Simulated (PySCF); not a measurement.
# SiCNClF2 (SMILES N#C[Si](F)(F)Cl) at M06-2X/pcseg-0

What is the vertical ionisation energy of SiCNClF2 at M06-2X/pcseg-0? The job is set up through a Python script.

Program for the calculation: PySCF 2.14.0.

## Step 1: The system as given

SiCNClF2 has 6 atoms, charge 0, and is taken as a singlet. As SMILES, `N#C[Si](F)(F)Cl`. Geometry: relaxed at PBE0-D4/def2-TZVP.

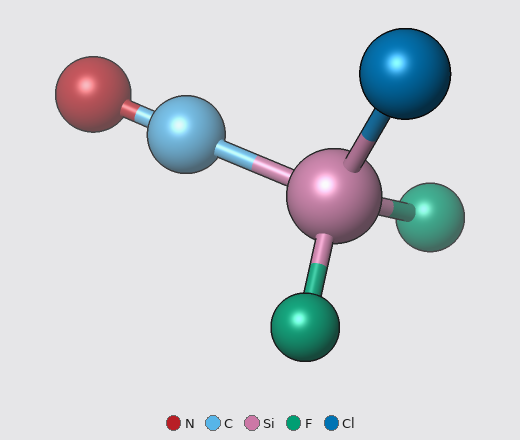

Viewed from a chosen angle; nitrogen red, carbon blue, silicon pink, fluorine teal, chlorine blue.

## Step 2: The energy at M06-2X/pcseg-0

File calc.py:

```python
# N#C[Si](F)(F)Cl
from pyscf import gto, dft

molecule = gto.M(
    atom='''
N        1.925400      -1.092200       1.077400
C        1.030100      -0.609300       0.540000
Si      -0.394400       0.176700      -0.290300
F       -1.487900      -0.920300      -0.527700
F        0.087600       0.719200      -1.679000
Cl      -1.118900       1.661900       0.833400
''',
    max_memory=1860,
    basis='pcseg-0',
    charge=0,
    spin=0,
    verbose=3,
)

mf = dft.RKS(molecule, xc='m06-2x')
mf.grids.level = 4
mf.conv_tol = 1e-10
mf.kernel()
if not mf.converged:
    mf = mf.newton().run(mf.mo_coeff, mf.mo_occ)

e_final = mf.e_tot
print('E = %.10f Eh' % e_final)
```

Run with:

```console
$ OMP_NUM_THREADS=1 python calc.py
```

What it wrote:

```text
converged SCF energy = -1040.51566416282
E = -1040.5156641628 Eh
```

Wall time 16 s (1 thread of Arm Neoverse V2, shared host); peak memory 0.34 GiB.

## Step 3: The doublet cation

File input.py:

```python
from pyscf import gto, dft

mol = gto.M(
    atom='''
N      3.638479    -2.063959     2.035991
C      1.946607    -1.151410     1.020452
Si    -0.745308     0.333915    -0.548587
F     -2.811724    -1.739115    -0.997208
F      0.165540     1.359091    -3.172850
Cl    -2.114415     3.140536     1.574898
''',
    spin=1,
    basis='pcseg-0',
    verbose=3,
    charge=1,
    unit='bohr',
    max_memory=1860,
)

ks = dft.UKS(mol, xc='m06-2x')
ks.conv_tol = 1e-10
ks.grids.level = 4
ks.kernel()
if not ks.converged:
    ks = ks.newton().run(ks.mo_coeff, ks.mo_occ)

etot = ks.e_tot
print('E = %.10f Eh' % etot)
```

Run with:

```console
$ OMP_NUM_THREADS=1 python input.py
```

What it wrote:

```text
WARN: HOMO -0.396940705933622 >= LUMO -0.39694070593362

converged SCF energy = -1040.00511681474  <S^2> = 0.76078162  2S+1 = 2.0107527
E = -1040.0051168147 Eh
```

Run time: 48 s. Hardware: 1 thread of Arm Neoverse V2, shared host; peak memory 0.39 GiB.

## Step 4: What came out

At M06-2X/pcseg-0:

| quantity | value |
| --- | --- |
| singlet SiCNClF2: total energy | -1040.51566 Eh |
| singlet SiCNClF2: dipole moment | 1.12 D |
| singlet SiCNClF2: HOMO energy | -12.38 eV |
| singlet SiCNClF2: LUMO energy | -0.60 eV |
| singlet SiCNClF2: HOMO–LUMO gap | 11.78 eV |
| doublet cation: total energy | -1040.00512 Eh |
| doublet cation: HOMO energy (highest over α and β) | -18.50 eV |
| doublet cation: LUMO energy (lowest over α and β) | -15.42 eV |
| doublet cation: ⟨S²⟩ | 0.761 |
| vertical ionisation energy (to the doublet cation) | 13.893 eV |

**Reading.** Removing an electron at fixed nuclei costs 13.89 eV (320 kcal/mol). The negative HOMO energy of the first species, 12.38 eV, lies 1.51 eV below that difference.
